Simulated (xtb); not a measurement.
## Run report: C5H12InN, molecular dynamics (part 2 of 2)

Continued. System: C5H12InN (In(NCMe)Me3). Method: GFN2-xTB (xtb 6.7.1). The starting geometry was optimised with GFN2-xTB. The settings are looser than a standard set-up, so the numbers are not reference values.

Geometry of the input (Å):
```
In 0.0347  0.1368  -1.2782
N  0.0512  0.4774  1.1342
C  -0.0146  0.0993  2.2121
C  -0.0952  -0.3534  3.5658
H  0.3897  0.3676  4.2232
H  0.4033  -1.3180  3.6550
H  -1.1412  -0.4592  3.8516
C  2.2597  0.0771  -1.4557
H  2.5636  -0.0344  -2.4964
H  2.6668  -0.7606  -0.8901
H  2.6927  1.0000  -1.0716
C  -1.0914  1.9977  -1.7677
H  -1.2213  2.1080  -2.8442
H  -0.5516  2.8684  -1.3975
H  -2.0772  1.9757  -1.3045
C  -1.0741  -1.7965  -1.0602
H  -2.0240  -1.6387  -0.5495
H  -0.4872  -2.5159  -0.4890
H  -1.2840  -2.2313  -2.0373
```

## Log, continued
```
 ---------------------------------------------------------------------------
     1  49 in   3.103 --    12 c    0.787     8 c    0.780    16 c    0.769
                             2 n    0.331
     2   7 n    3.291 --     3 c    2.771     1 in   0.331
     3   6 c    3.941 --     2 n    2.771     4 c    1.088
     4   6 c    3.987 --     3 c    1.088     5 h    0.944     7 h    0.943
                             6 h    0.943
     5   1 h    0.989 --     4 c    0.944
     6   1 h    0.989 --     4 c    0.943
     7   1 h    0.989 --     4 c    0.943
     8   6 c    3.949 --     9 h    0.951    11 h    0.950    10 h    0.950
                             1 in   0.780    12 c    0.147    16 c    0.143
     9   1 h    0.998 --     8 c    0.951
    10   1 h    0.999 --     8 c    0.950
    11   1 h    0.998 --     8 c    0.950
    12   6 c    3.953 --    13 h    0.950    15 h    0.950    14 h    0.949
                             1 in   0.787     8 c    0.147    16 c    0.145
    13   1 h    0.999 --    12 c    0.950
    14   1 h    0.998 --    12 c    0.949
    15   1 h    0.998 --    12 c    0.950
    16   6 c    3.944 --    19 h    0.952    17 h    0.951    18 h    0.951
                             1 in   0.769    12 c    0.145     8 c    0.143
    17   1 h    0.999 --    16 c    0.951
    18   1 h    0.999 --    16 c    0.951
    19   1 h    0.999 --    16 c    0.952
 ---------------------------------------------------------------------------

Topologies differ in total number of bonds
Writing topology from bond orders to xtbtopo.mol

molecular dipole:
                 x           y           z       tot (Debye)
 q only:       -0.057      -0.213       2.297
   full:       -0.085      -0.386       2.523       6.490
molecular quadrupole (traceless):
                xx          xy          yy          xz          yz          zz
 q only:       -6.273      -0.205      -6.183      -0.491      -2.079      12.456
  q+dip:       -7.055      -0.187      -7.156      -0.671      -3.102      14.211
   full:       -7.620      -0.128      -7.828      -0.520      -1.731      15.448

           -------------------------------------------------
          | TOTAL ENERGY              -20.864500508909 Eh   |
          | GRADIENT NORM               0.000044284063 Eh/α |
          | HOMO-LUMO GAP               2.677138958085 eV   |
           -------------------------------------------------
           -------------------------------------------------
          |               Molecular Dynamics                |
           -------------------------------------------------
 trajectories on xtb.trj or xtb.trj.<n>

 MD time /ps        :    0.20
 dt /fs             :    2.00
 SCC accuracy       :    2.00
 temperature /K     :  200.00
 max steps          :   100
 block length (av.) :  2500
 dumpstep(trj) /fs  :   20.00    10
 dumpstep(coords)/fs: 1000.00   500
 H atoms mass (amu) :     1
 # deg. of freedom  :    57
 SHAKE off
         time (ps)    <Epot>      Ekin   <T>   T     Etot       error
      0    0.00      0.00000   0.1045    0.    0.   -20.76000    0.0000
 average properties
 Epot               :  -20.603261292848860
 Epot (accurate SCC):  -20.812407379230056
 Ekin               :   5.5755269146034299E-002
 Etot               :  -20.547506023702827
 T                  :   617.75923131197078
 normal exit of md()

------------------------------------------------------------------------
------------------------------------------------------------------------
 total:
 *  cpu-time:     0 d,  0 h,  0 min,  0.710 sec
 * ratio c/w:     1.000 speedup
 SCF:
 *  cpu-time:     0 d,  0 h,  0 min,  0.008 sec
 * ratio c/w:     0.998 speedup
 MD:
 *  cpu-time:     0 d,  0 h,  0 min,  0.696 sec
 * ratio c/w:     1.000 speedup
```

## Standard error
```
normal termination of xtb
```

## Trajectory as extended XYZ (Å, eV, eV/Å), 10 frames, from step=0 to step=9
```
19
Properties=species:S:1:pos:R:3 step=0 time_fs=0.0 energy=-567.75198
In    0.0347    0.1368   -1.2782
N     0.0512    0.4774    1.1342
C    -0.0146    0.0993    2.2121
C    -0.0952   -0.3534    3.5658
H     0.3897    0.3676    4.2232
H     0.4033   -1.3180    3.6550
H    -1.1412   -0.4592    3.8516
C     2.2597    0.0771   -1.4557
H     2.5636   -0.0344   -2.4964
H     2.6668   -0.7606   -0.8901
H     2.6927    1.0000   -1.0716
C    -1.0914    1.9977   -1.7677
H    -1.2213    2.1080   -2.8442
H    -0.5516    2.8684   -1.3975
H    -2.0772    1.9757   -1.3045
C    -1.0741   -1.7965   -1.0602
H    -2.0240   -1.6387   -0.5495
H    -0.4872   -2.5159   -0.4890
H    -1.2840   -2.2313   -2.0373
19
Properties=species:S:1:pos:R:3 step=1 time_fs=20.0 energy=-566.06588
In    0.0565    0.1359   -1.2586
N    -0.0007    0.4179    1.0012
C    -0.0956    0.2157    2.1274
C     0.0654   -0.3099    3.4707
H     0.6730    0.4669    4.0942
H     0.8285   -1.1888    3.4046
H    -0.9378   -0.4804    3.8114
C     2.1890    0.0889   -1.2737
H     2.9374   -0.2543   -1.9877
H     2.2378   -0.5866   -0.3523
H     2.5046    1.1687   -1.0481
C    -1.1213    1.8701   -1.6929
H    -1.0257    2.5070   -2.6208
H    -0.9814    2.5384   -0.7594
H    -2.0524    1.5697   -1.7800
C    -1.1955   -1.7802   -1.2326
H    -2.0412   -1.2867   -0.5400
H    -0.8810   -2.6394   -0.6483
H    -1.5593   -1.9004   -2.1401
19
Properties=species:S:1:pos:R:3 step=2 time_fs=40.0 energy=-565.79031
In    0.0600    0.1002   -1.2635
N    -0.1252    0.4527    0.9337
C     0.0029    0.1658    2.0318
C     0.1885   -0.2112    3.3928
H     0.8514    0.6501    3.9822
H     1.0917   -1.0075    3.2695
H    -0.7652   -0.4973    3.8491
C     2.3359    0.1179   -0.9207
H     2.5865   -0.4419   -1.8765
H     2.9346   -0.4126   -0.1194
H     2.7278    1.1488   -1.2982
C    -1.2865    1.8928   -1.5897
H    -0.5984    2.6626   -2.1727
H    -1.6588    2.4409   -0.6377
H    -2.0137    1.6697   -2.3321
C    -1.3483   -1.6157   -1.3293
H    -2.3178   -1.7534   -0.6520
H    -0.7660   -2.4855   -0.9848
H    -1.6310   -1.6252   -2.3235
19
Properties=species:S:1:pos:R:3 step=3 time_fs=60.0 energy=-566.04392
In    0.0509    0.0815   -1.2543
N    -0.2804    0.5034    0.9648
C     0.0969    0.1227    1.9732
C     0.3782   -0.1476    3.3336
H     0.7200    0.9121    3.8842
H     1.2132   -0.9654    3.6401
H    -0.6504   -0.4115    3.7427
C     2.4492    0.0951   -0.8172
H     3.1305   -0.5870   -1.3798
H     2.3591   -0.1117    0.2771
H     2.8797    1.1352   -1.0973
C    -1.3009    1.9614   -1.6189
H    -0.9789    3.0723   -1.4646
H    -1.9646    1.6314   -0.7455
H    -1.8665    1.8645   -2.6343
C    -1.3877   -1.6115   -1.5078
H    -2.1258   -1.3678   -0.6361
H    -1.1710   -2.6714   -1.2558
H    -2.0159   -1.5703   -2.4488
19
Properties=species:S:1:pos:R:3 step=4 time_fs=80.0 energy=-566.41786
In    0.0594    0.0871   -1.2672
N    -0.4114    0.4899    1.0431
C     0.1277    0.1650    1.9991
C     0.5289   -0.0791    3.3383
H     0.8459    0.9451    3.8437
H     1.3742   -0.8962    3.3195
H    -0.2125   -0.5352    4.0743
C     2.3212    0.0620   -0.7015
H     3.1175   -0.6350   -1.0309
H     2.2325    0.0996    0.3596
H     2.7395    1.0537   -1.0707
C    -1.2727    1.8430   -1.5893
H    -0.9542    2.7165   -0.9435
H    -2.2955    1.5808   -1.4269
H    -1.2672    2.2101   -2.7714
C    -1.4620   -1.6193   -1.6015
H    -2.1123   -1.4418   -0.7923
H    -1.1987   -2.6924   -1.6263
H    -1.9668   -1.3429   -2.6528
19
Properties=species:S:1:pos:R:3 step=5 time_fs=100.0 energy=-566.21527
In    0.0613    0.0781   -1.2874
N    -0.4861    0.4201    1.1328
C    -0.0049    0.2780    2.1598
C     0.7587   -0.0381    3.3272
H     1.0106    0.8974    3.8632
H     1.5255   -0.7886    3.0610
H     0.1550   -0.6376    4.1023
C     2.1134    0.1108   -0.5822
H     2.3313   -0.8690   -1.0393
H     2.4809    0.0539    0.3848
H     2.7138    0.8053   -1.1210
C    -1.1750    1.8068   -1.6405
H    -1.1972    2.1746   -0.6442
H    -2.1248    1.5730   -1.9593
H    -0.8395    2.6576   -2.4131
C    -1.4553   -1.5671   -1.6659
H    -2.2064   -1.7875   -1.0572
H    -0.8277   -2.4373   -1.9110
H    -1.8113   -1.1941   -2.7602
19
Properties=species:S:1:pos:R:3 step=6 time_fs=120.0 energy=-566.31321
In    0.0247    0.0668   -1.2907
N    -0.6036    0.3705    1.2834
C    -0.0459    0.2873    2.2893
C     0.9333    0.0329    3.3282
H     1.2134    0.8926    3.7706
H     1.6490   -0.5211    2.8936
H     0.4674   -0.6725    4.0782
C     2.1538   -0.0072   -0.5974
H     2.7271   -0.9015   -0.5376
H     1.9455    0.3373    0.3770
H     2.6192    0.8047   -0.9571
C    -1.0957    1.9796   -1.7055
H    -1.7612    2.1007   -0.9584
H    -1.6387    1.7213   -2.5745
H    -0.6016    2.9047   -2.0911
C    -1.2665   -1.5987   -1.8502
H    -1.7671   -1.4934   -0.9166
H    -1.0466   -2.6311   -2.0821
H    -2.0597   -1.3422   -2.6254
19
Properties=species:S:1:pos:R:3 step=7 time_fs=140.0 energy=-566.30151
In   -0.0111    0.0706   -1.3013
N    -0.7739    0.3467    1.5089
C     0.0649    0.2132    2.2765
C     1.0210    0.1021    3.3434
H     1.2543    1.0091    3.6098
H     1.8747   -0.1930    2.9312
H     0.6592   -0.5628    4.1468
C     2.2248   -0.0547   -0.5156
H     2.6449   -1.0308   -0.4442
H     2.2919    0.5041    0.4249
H     2.7272    0.6193   -1.1539
C    -1.0354    2.0941   -1.8121
H    -1.9591    2.1985   -1.3777
H    -1.0590    2.3460   -2.9014
H    -0.3242    2.6807   -1.4016
C    -1.2193   -1.7015   -1.9245
H    -1.9417   -2.0718   -1.0922
H    -0.6048   -2.4449   -2.4017
H    -1.8477   -1.4706   -2.7456
19
Properties=species:S:1:pos:R:3 step=8 time_fs=160.0 energy=-566.13686
In   -0.0457    0.0861   -1.3015
N    -0.8674    0.2895    1.6838
C     0.0939    0.1572    2.3061
C     1.1247    0.1824    3.2971
H     1.2712    1.1873    3.6810
H     2.1269   -0.0057    3.0345
H     0.6765   -0.4507    4.0429
C     2.1509   -0.0222   -0.5225
H     2.0483   -1.0924   -0.3110
H     2.6618    0.3667    0.4012
H     2.9017    0.1662   -1.3774
C    -0.8033    2.1543   -1.8416
H    -1.8879    1.9149   -2.0005
H    -0.4782    2.5652   -2.8701
H    -0.7229    2.7670   -1.0360
C    -1.1548   -1.8596   -2.0239
H    -1.8583   -2.5222   -1.3390
H    -0.2953   -2.3327   -2.4980
H    -1.7235   -1.4656   -2.7253
19
Properties=species:S:1:pos:R:3 step=9 time_fs=180.0 energy=-566.24304
In   -0.0762    0.1010   -1.2846
N    -0.8670    0.1676    1.7262
C     0.0472    0.2120    2.4102
C     1.1902    0.2400    3.2777
H     1.4274    1.3316    3.6730
H     2.0563   -0.0051    2.5620
H     1.1592   -0.3682    4.1261
C     1.9841   -0.1840   -0.6026
H     2.3861   -0.9236    0.1336
H     2.0231    0.8398   -0.0493
H     2.7351   -0.0276   -1.5225
C    -0.6761    2.1441   -1.8706
H    -1.4269    2.3272   -2.7664
H     0.3337    2.4917   -2.3622
H    -1.0501    2.7189   -1.0286
C    -0.9611   -1.8598   -2.1628
H    -1.3179   -2.2238   -1.0739
H    -0.3041   -2.6359   -2.5606
H    -1.8718   -1.7154   -2.6994
```

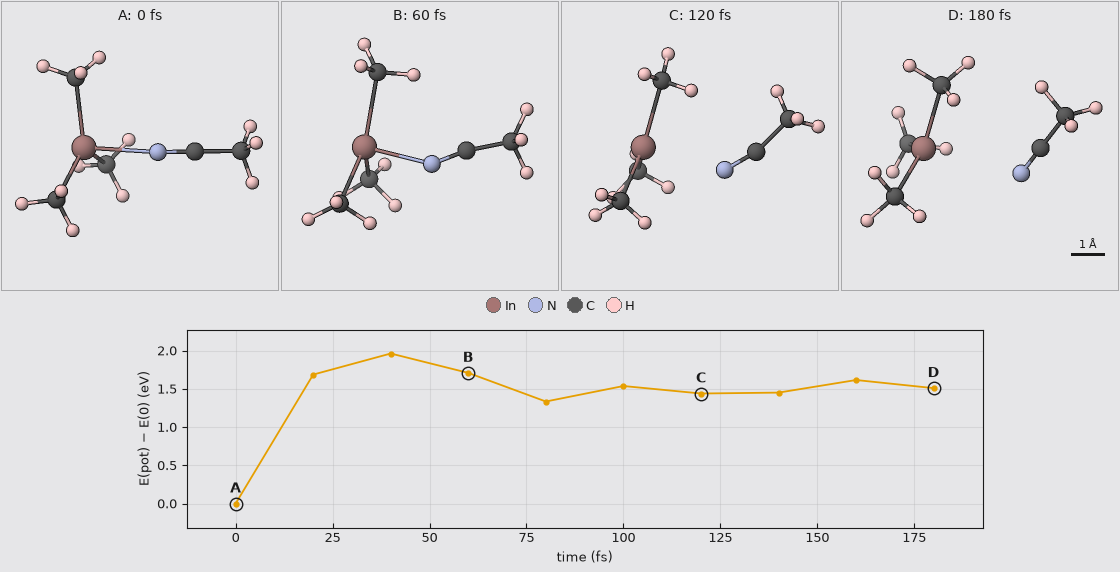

Frames of the molecular dynamics (ball-and-stick, seen at a tilt) above the curves, on which the letters mark them. The trajectory kept here has 10 frames over 180 fs. The potential energy ends 1.509 eV above its first value. After an unweighted best fit of the last frame on the first, the root-mean-square displacement is 1.41 Å, and H9 has moved furthest (3.05 Å).

## Key numbers

| quantity | value |
| --- | --- |
| outcome | finished |
| trajectory | 10 frames kept, 180 fs |
| electrons treated | 40 |
| potential energy (first step) | −20.864501 hartree |
| dispersion energy (first step) | −0.010354 hartree |
| basis functions (first step) | 46 |
| wall time | 0.73 s |
| peak memory | 0.071 GiB |

## Remarks

Settings noted for this run: method = gfn2-xtb; task = md; geo = {"prev": "A"}; x = {"md_temperature": 200, "md_time": 0.2, "time_step": 2, "md_dump": 20, "hydrogen_mass": 1, "shake": 0, "nvt": "false"}. These settings are looser than, or depart from, a standard set-up, so the numbers are not reference values for this system. So short a trajectory is not equilibrated.

Hardware used: one thread of Intel Xeon 6975P-C (Granite Rapids). The host was shared with other jobs.
